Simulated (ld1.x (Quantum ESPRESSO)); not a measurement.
# Run report: Ta, pseudopotential generation

System: tantalum (Ta, Z = 73), core [Kr] 4d10, reference valence 4f13 5s2 5p6 5d4 6s2 6p0, valence charge 27.
Method: ultrasoft potential, PBE, scalar-relativistic, made with ld1.x (Quantum ESPRESSO) 7.5.

## The input
```
 &input
   title='Ta', zed=73., rel=1, dft='PBE', iswitch=3,
   config='[Xe] 4f13 5d4 6s2 6p0',
   nld=4, rlderiv=2.75, eminld=-8.0, emaxld=5.0, deld=0.04
 /
 &inputp
   pseudotype=3, tm=.true., lloc=-1, rcloc=0.75,
   nlcc=.false.,
   which_augfun='PSQ', rmatch_augfun_nc=.true.,
   file_pseudopw='Ta.UPF', file_wfcaegen='ae.wfc', file_wfcncgen='nc.wfc', file_beta='beta', file_chi='chi', file_wfcusgen='us.wfc'
 /
8
5S  1  0   2.00   0.00  1.75  2.00  0.0
6S  2  0   2.00   0.00  1.75  2.00  0.0
5P  2  1   6.00   0.00  2.30  2.55  0.0
6P  3  1   0.00   0.00  2.30  2.55  0.0
5D  3  2   4.00   0.00  1.55  1.80  0.0
5D  3  2   0.00   0.25  1.55  1.80  0.0
4F  4  3  13.00   0.00  0.65  0.80  0.0
4F  4  3   0.00  -0.65  0.65  0.80  0.0
 &test
   configts(1)='4f13 5s2 5p6 5d4 6s2 6p0'
 /
```

## Input of the test run
```
 &input
   title='Ta', zed=73., rel=1, dft='PBE', iswitch=2,
   config='[Xe] 4f13 5d4 6s2 6p0'
 /
 &test
   file_pseudo='Ta.UPF', nconf=8,
   configts(1)='4f13 5s2 5p6 5d4 6s2 6p0',
   configts(2)='4f14 5s2 5p6 5d3 6s2 6p0',
   configts(3)='4f14 5s2 5p6 5d3 6s1 6p0',
   configts(4)='4f14 5s2 5p6 5d3 6s0 6p0',
   configts(5)='4f14 5s2 5p6 5d4 6s1 6p0',
   configts(6)='4f14 5s1 5p6 5d3 6s2 6p0',
   configts(7)='4f14 5s2 5p6 5d2 6s2 6p0',
   configts(8)='4f14 5s2 5p6 5d4 6s0 6p0'
 /
```

Hardware: 1 CPU thread, shared host.

Command:
```bash
ld1.x < Ta.in > Ta.out
```

## The program's output
```
     Program LD1 v.7.5
     --------------------------- All-electron run ----------------------------

     Ta
     scalar relativistic calculation

     atomic number is 73.00
     dft =PBE   lsd =0 sic =0 latt =0  beta=0.20 tr2=1.0E-14
     Exchange-correlation= PBE
                           (   1   4   3   4   0   0   0)
     mesh =1273 r(mesh) = 100.43799 a.u. xmin = -7.00 dx = 0.01250
     1 Ry =  13.60569312 eV, c = 137.03599908

     n l     nl                  e(Ry)          e(Ha)          e(eV)
     1 0     1S 1( 2.00)     -4952.4128     -2476.2064    -67381.0092
     2 0     2S 1( 2.00)      -851.4630      -425.7315    -11584.7438
     2 1     2P 1( 6.00)      -746.1763      -373.0881    -10152.2456
     3 0     3S 1( 2.00)      -195.6946       -97.8473     -2662.5603
     3 1     3P 1( 6.00)      -164.3854       -82.1927     -2236.5769
     4 0     4S 1( 2.00)       -40.4713       -20.2357      -550.6406
     4 1     4P 1( 6.00)       -30.1819       -15.0909      -410.6450
     3 2     3D 1(10.00)      -127.8712       -63.9356     -1739.7766
     5 0     5S 1( 2.00)        -5.6590        -2.8295       -76.9950
     5 1     5P 1( 6.00)        -3.1148        -1.5574       -42.3796
     4 2     4D 1(10.00)       -17.0167        -8.5083      -231.5237
     4 3     4F 1(13.00)        -2.4326        -1.2163       -33.0977
     5 2     5D 1( 4.00)        -0.3382        -0.1691        -4.6018
     6 0     6S 1( 2.00)        -0.4114        -0.2057        -5.5976
     6 1     6P 1( 0.00)        -0.0999        -0.0500        -1.3593

     final scf error:  5.6E-15 reached in  31 iterations

     Etot =  -31207.303472 Ry,  -15603.651736 Ha, -424596.994240 eV

     Ekin =   34295.049651 Ry,   17147.524826 Ha,  466607.921192 eV
     Encl =  -77037.249617 Ry,  -38518.624808 Ha,-1048145.177326 eV
     Eh   =   12163.977083 Ry,    6081.988541 Ha,  165499.339346 eV
     Exc  =    -629.080590 Ry,    -314.540295 Ha,   -8559.077452 eV

     normalization and overlap integrals

     s(1S/1S) =  1.000000  <r> =   0.0187  <r2> =    0.0005  r(max) =   0.0116
     s(2S/2S) =  1.000000  <r> =   0.0789  <r2> =    0.0074  r(max) =   0.0670
     s(2P/2P) =  1.000000  <r> =   0.0706  <r2> =    0.0061  r(max) =   0.0549
     s(3S/3S) =  1.000000  <r> =   0.2048  <r2> =    0.0479  r(max) =   0.1891
     s(3P/3P) =  1.000000  <r> =   0.2049  <r2> =    0.0487  r(max) =   0.1868
     s(4S/4S) =  1.000000  <r> =   0.4580  <r2> =    0.2368  r(max) =   0.4262
     s(4P/4P) =  1.000000  <r> =   0.4866  <r2> =    0.2693  r(max) =   0.4480
     s(3D/3D) =  1.000000  <r> =   0.1856  <r2> =    0.0404  r(max) =   0.1529
     s(5S/5S) =  1.000000  <r> =   1.0844  <r2> =    1.3215  r(max) =   0.9847
     s(5P/5P) =  1.000000  <r> =   1.2666  <r2> =    1.8203  r(max) =   1.1019
     s(4D/4D) =  1.000000  <r> =   0.5206  <r2> =    0.3141  r(max) =   0.4593
     s(4F/4F) =  1.000000  <r> =   0.6186  <r2> =    0.4801  r(max) =   0.4369
     s(5D/5D) =  1.000000  <r> =   2.0800  <r2> =    5.2955  r(max) =   1.5061
     s(6S/6S) =  1.000000  <r> =   3.2179  <r2> =   11.8374  r(max) =   2.7102
     s(6P/6P) =  1.000000  <r> =   4.8752  <r2> =   27.9539  r(max) =   3.7983

     ------------------------ End of All-electron run ------------------------

     --------------------- Generating US pseudopotential ---------------------

      Generating local potential from pseudized AE potential:
      Matching radius rcloc =   0.7500

      Local pseudo, rcloc= 0.748 Estimated cut-off energy=    44.14 Ry
      Wfc-us  5S rcutus= 1.983  Estimated cut-off energy=    14.56 Ry
      Wfc-us  6S rcutus= 1.983  Estimated cut-off energy=    29.63 Ry
      Wfc-us  5P rcutus= 2.546  Estimated cut-off energy=    13.77 Ry
      Wfc-us  6P rcutus= 2.546  Estimated cut-off energy=    10.50 Ry
      Wfc-us  5D rcutus= 1.794  Estimated cut-off energy=    35.08 Ry
      Wfc-us  5D rcutus= 1.794  Estimated cut-off energy=    36.58 Ry
      Wfc-us  4F rcutus= 0.806  Estimated cut-off energy=   243.29 Ry
      Wfc-us  4F rcutus= 0.806  Estimated cut-off energy=   256.95 Ry

     Q pseudized with Bessel functions
     Expected ecutrho=    1363.0341 due to l1=  3   l2=  3

     ------------------- End of pseudopotential generation -------------------

     --------------------------- All-electron run ----------------------------

     Ta
     scalar relativistic calculation

     atomic number is 73.00
     dft =PBE   lsd =0 sic =0 latt =0  beta=0.20 tr2=1.0E-14
     Exchange-correlation= PBE
                           (   1   4   3   4   0   0   0)
     mesh =1273 r(mesh) = 100.43799 a.u. xmin = -7.00 dx = 0.01250
     1 Ry =  13.60569312 eV, c = 137.03599908

     n l     nl                  e(Ry)          e(Ha)          e(eV)
     1 0     1S 1( 2.00)     -4952.4128     -2476.2064    -67381.0092
     2 0     2S 1( 2.00)      -851.4630      -425.7315    -11584.7438
     2 1     2P 1( 6.00)      -746.1763      -373.0881    -10152.2456
     3 0     3S 1( 2.00)      -195.6946       -97.8473     -2662.5603
     3 1     3P 1( 6.00)      -164.3854       -82.1927     -2236.5769
     4 0     4S 1( 2.00)       -40.4713       -20.2357      -550.6406
     4 1     4P 1( 6.00)       -30.1819       -15.0909      -410.6450
     3 2     3D 1(10.00)      -127.8712       -63.9356     -1739.7766
     5 0     5S 1( 2.00)        -5.6590        -2.8295       -76.9950
     5 1     5P 1( 6.00)        -3.1148        -1.5574       -42.3796
     4 2     4D 1(10.00)       -17.0167        -8.5083      -231.5237
     4 3     4F 1(13.00)        -2.4326        -1.2163       -33.0977
     5 2     5D 1( 4.00)        -0.3382        -0.1691        -4.6018
     6 0     6S 1( 2.00)        -0.4114        -0.2057        -5.5976
     6 1     6P 1( 0.00)        -0.0999        -0.0500        -1.3593

     final scf error:  5.6E-15 reached in  31 iterations

     Etot =  -31207.303472 Ry,  -15603.651736 Ha, -424596.994240 eV

     Ekin =   34295.049651 Ry,   17147.524826 Ha,  466607.921192 eV
     Encl =  -77037.249617 Ry,  -38518.624808 Ha,-1048145.177326 eV
     Eh   =   12163.977083 Ry,    6081.988541 Ha,  165499.339346 eV
     Exc  =    -629.080590 Ry,    -314.540295 Ha,   -8559.077452 eV

     normalization and overlap integrals

     s(1S/1S) =  1.000000  <r> =   0.0187  <r2> =    0.0005  r(max) =   0.0116
     s(2S/2S) =  1.000000  <r> =   0.0789  <r2> =    0.0074  r(max) =   0.0670
     s(2P/2P) =  1.000000  <r> =   0.0706  <r2> =    0.0061  r(max) =   0.0549
     s(3S/3S) =  1.000000  <r> =   0.2048  <r2> =    0.0479  r(max) =   0.1891
     s(3P/3P) =  1.000000  <r> =   0.2049  <r2> =    0.0487  r(max) =   0.1868
     s(4S/4S) =  1.000000  <r> =   0.4580  <r2> =    0.2368  r(max) =   0.4262
     s(4P/4P) =  1.000000  <r> =   0.4866  <r2> =    0.2693  r(max) =   0.4480
     s(3D/3D) =  1.000000  <r> =   0.1856  <r2> =    0.0404  r(max) =   0.1529
     s(5S/5S) =  1.000000  <r> =   1.0844  <r2> =    1.3215  r(max) =   0.9847
     s(5P/5P) =  1.000000  <r> =   1.2666  <r2> =    1.8203  r(max) =   1.1019
     s(4D/4D) =  1.000000  <r> =   0.5206  <r2> =    0.3141  r(max) =   0.4593
     s(4F/4F) =  1.000000  <r> =   0.6186  <r2> =    0.4801  r(max) =   0.4369
     s(5D/5D) =  1.000000  <r> =   2.0800  <r2> =    5.2955  r(max) =   1.5061
     s(6S/6S) =  1.000000  <r> =   3.2179  <r2> =   11.8374  r(max) =   2.7102
     s(6P/6P) =  1.000000  <r> =   4.8752  <r2> =   27.9539  r(max) =   3.7983

     ------------------------ End of All-electron run ------------------------

     Computing logarithmic derivative in   2.76160
     Computing logarithmic derivative in   2.76160
     Computing the partial wave expansion
     R is outside the sphere for l=    0 j= 0.00
     R is outside the sphere for l=    0 j= 0.00
     R is outside the sphere for l=    1 j= 0.00
     R is outside the sphere for l=    1 j= 0.00
     R is outside the sphere for l=    2 j= 0.00
     R is outside the sphere for l=    2 j= 0.00
     R is outside the sphere for l=    3 j= 0.00
     R is outside the sphere for l=    3 j= 0.00

     ---------------------- Testing the pseudopotential ----------------------

     Ta
     scalar relativistic calculation

     atomic number is 73.00   valence charge is 27.00
     dft =PBE   lsd =0 sic =0 latt =0  beta=0.20 tr2=1.0E-14
     mesh =1273 r(mesh) = 100.43799 xmin = -7.00 dx = 0.01250

     n l     nl             e AE (Ry)        e PS (Ry)    De AE-PS (Ry)
     4 3     4F   1(13.00)       -2.43264       -2.43254       -0.00010
     1 0     5S   1( 2.00)       -5.65902       -5.65898       -0.00004
     2 1     5P   1( 6.00)       -3.11484       -3.11481       -0.00003
     3 2     5D   1( 4.00)       -0.33823       -0.33823       -0.00000
     2 0     6S   1( 2.00)       -0.41142       -0.41141       -0.00001
     3 1     6P   1( 0.00)       -0.09991       -0.09991       -0.00000

     eps = 4.0E-15  iter =  8

     Etot =  -31207.303472 Ry,  -15603.651736 Ha, -424596.994240 eV
     Etotps =  -691.833070 Ry,    -345.916535 Ha,   -9412.868445 eV

     Ekin =     337.011101 Ry,     168.505550 Ha,    4585.269616 eV
     Encl =   -1997.093294 Ry,    -998.546647 Ha,  -27171.838489 eV
     Ehrt =     644.927297 Ry,     322.463648 Ha,    8774.682887 eV
     Ecxc =     -54.944041 Ry,     -27.472021 Ha,    -747.551765 eV
     Epseu=     378.265867 Ry,     189.132934 Ha,    5146.569307 eV

     ---------------------- End of pseudopotential test ----------------------
```

## Output of the test run (extracts)
```
     ---------------------- Testing the pseudopotential ----------------------

     Ta
     scalar relativistic calculation

     atomic number is 73.00   valence charge is 27.00
     dft =PBE   lsd =0 sic =0 latt =0  beta=0.20 tr2=1.0E-14
     mesh =1273 r(mesh) = 100.43799 xmin = -7.00 dx = 0.01250

     n l     nl             e AE (Ry)        e PS (Ry)    De AE-PS (Ry)
     4 3     4F   1(13.00)       -2.43264       -2.43254       -0.00010
     1 0     5S   1( 2.00)       -5.65902       -5.65898       -0.00004
     2 1     5P   1( 6.00)       -3.11484       -3.11481       -0.00003
     3 2     5D   1( 4.00)       -0.33823       -0.33823       -0.00000
     2 0     6S   1( 2.00)       -0.41142       -0.41141       -0.00001
     3 1     6P   1( 0.00)       -0.09991       -0.09991       -0.00000

     eps = 4.0E-15  iter =  8

     Etot =  -31207.303472 Ry,  -15603.651736 Ha, -424596.994238 eV
     Etotps =  -691.833070 Ry,    -345.916535 Ha,   -9412.868445 eV

     Ekin =     337.011101 Ry,     168.505550 Ha,    4585.269616 eV
     Encl =   -1997.093294 Ry,    -998.546647 Ha,  -27171.838489 eV
     Ehrt =     644.927297 Ry,     322.463648 Ha,    8774.682887 eV
     Ecxc =     -54.944041 Ry,     -27.472021 Ha,    -747.551765 eV
     Epseu=     378.265867 Ry,     189.132934 Ha,    5146.569307 eV

     ---------------------- End of pseudopotential test ----------------------
```

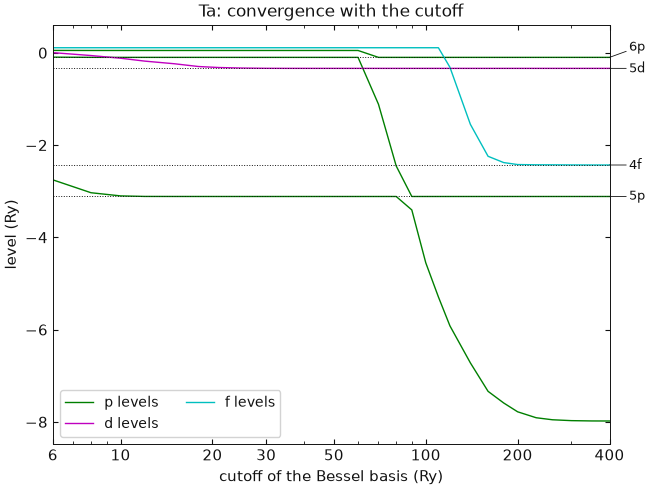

*The pseudo-atom Hamiltonian at the reference potential is diagonalised in spherical Bessel functions (20 bohr box) up to the cutoff. Curves: the lowest levels of each channel that holds a bound state. Dotted lines: the all-electron valence levels.*

- Ghost states: ghost state below the valence levels: p at -108.6 eV (s not tested). A ghost is a state of the pseudo-atom that lies below a valence level of its channel, or is bound in a channel without one, and matches no all-electron valence level; bound levels above the valence ones can be real empty states. In Ry: p -7.98.
- All-electron valence levels: 5p: -3.1 Ry; 6p: -0.10 Ry; 5d: -0.34 Ry; 4f: -2.43 Ry.
- Onset of the ghost: the lowest p curve lies clearly below the lowest valence level of its channel from about 90 Ry on and ends at -7.98 Ry. A test at a low cutoff would miss it. The potential isn't sound: its overlap operator has a negative eigenvalue, -0.16.

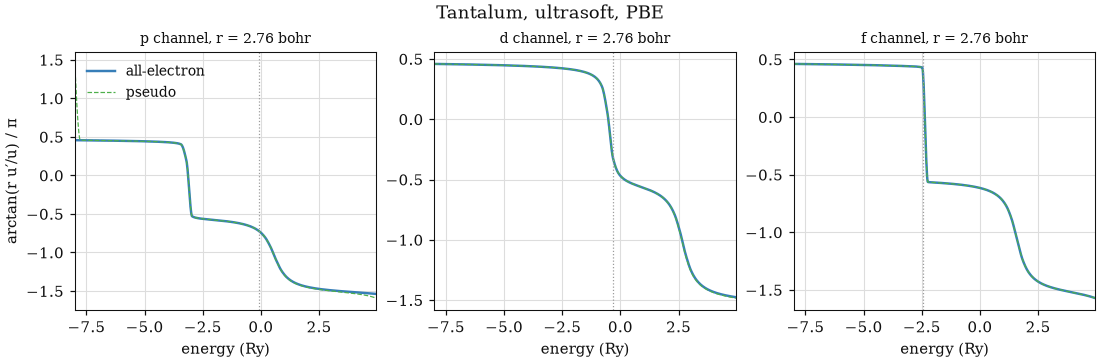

*Unwrapped phase arctan(r u′/u) in units of π against energy, all-electron (solid) and pseudo (dashed); the pseudo phase is matched to the all-electron one at the reference energy. Here u = r R(r). A near-vertical step is a level narrower than the spacing of the points behind the curves. The dotted line marks the reference energy of the channel. Not drawn: s: not judged.*

- Range over which the phases agree within 0.05 rad: p: between about -7.8 and 3.9 Ry; d: over the whole range drawn; f: over the whole range drawn.
- Ghost states: Going away from the reference energies, the phases part by more than π/2 in: p at about -7.9 Ry (below its reference energy, pseudo phase higher, at the flagged ghost). Such a step is either a state that only one of the two atoms has or an ordinary level shifted in energy. The separate test gives: ghost state below the valence levels: p at -108.6 eV (s not tested).

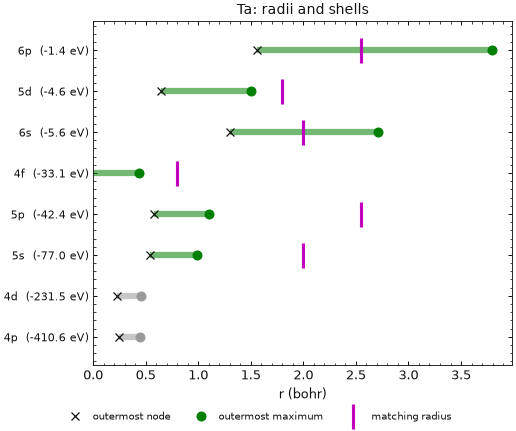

*Outer shells of the all-electron reference atom: each bar runs from the outermost node (or the nucleus) to the outermost maximum of u(r); the tick is the radius chosen for the pseudo-wave. Shells without a tick have no pseudo-wave of their own. Levels, nodes and maxima are from ld1.x, scalar-relativistic.*

- Radii against the shells: 5s: 2.00 bohr, outside the maximum; 5p: 2.55 bohr, outside the maximum; 4f: 0.80 bohr, outside the maximum; 6s: 2.00 bohr, between node and maximum; 5d: 1.80 bohr, outside the maximum; 6p: 2.55 bohr, between node and maximum.

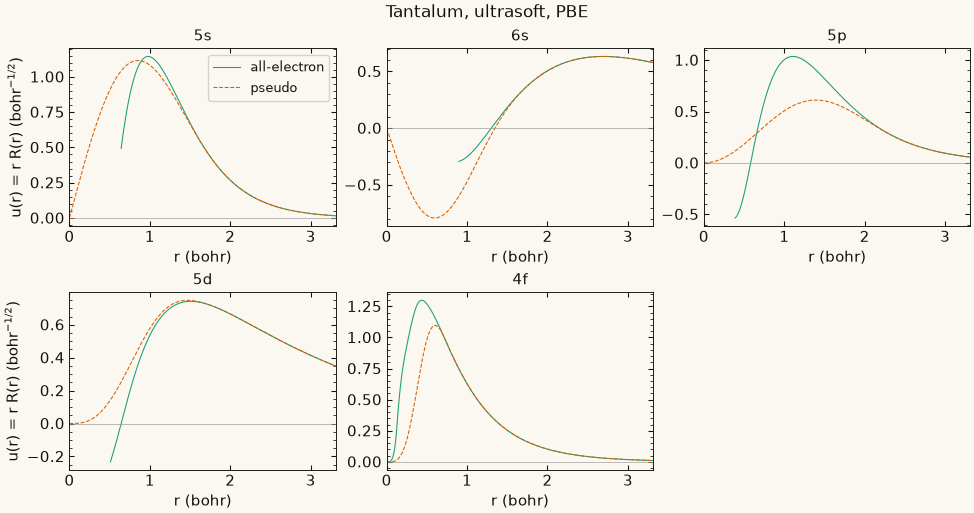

*Partial waves u(r) = r R(r), all-electron (solid) and pseudo (dashed). The innermost oscillations of some all-electron curves aren't drawn. Reference configuration 4f13 5s2 5p6 5d4 6s2 6p0. Not drawn: 6p.*

- Matching radii: 5s at 2.00 bohr; 6s at 2.00 bohr; 5p at 2.55 bohr; 5d at 1.80 bohr; 4f at 0.80 bohr. The curves merge smoothly, so the plot gives these only roughly.
- Nodes of the pseudo-waves: 5s has no node; 6s has a node at about 1.3 bohr; 5p has no node; 5d has no node; 4f has no node. A node in 6s is allowed, since a lower shell of the same l is also in the valence. The potential isn't sound: its ghost test gives ghost state below the valence levels: p at -108.6 eV (s not tested); its overlap operator has a negative eigenvalue, -0.16.

## Summary

- outcome: generated, but the overlap operator is not positive, so unusable
- ghost test: ghost state below the valence levels: p at -108.6 eV (s not tested) (spherical-Bessel basis up to 400 Ry, 20 bohr box)
- configuration tests: test run stopped at test 1 of 7 (negative rho)
- lowest eigenvalue of the overlap operator S in a Bessel basis (separate test): -0.16 (s channel); it is negative, so in a basis up to 400 Ry S is not positive definite
- density cutoff estimated by the generator: 1363 Ry
- range over which the phases arctan(r u′/u) at the test radius agree within 0.05 rad (a looser test near the poles than one of phase shifts): p: between about -7.8 and 3.9 Ry; d: over the whole range computed; f: over the whole range computed; s: not judged
- wall time: 1.4 s

## Notes

The potential has a bound ghost state, so it can't be used as it stands. The s channel couldn't be tested for ghost states or cutoffs, since the overlap operator isn't positive definite there.
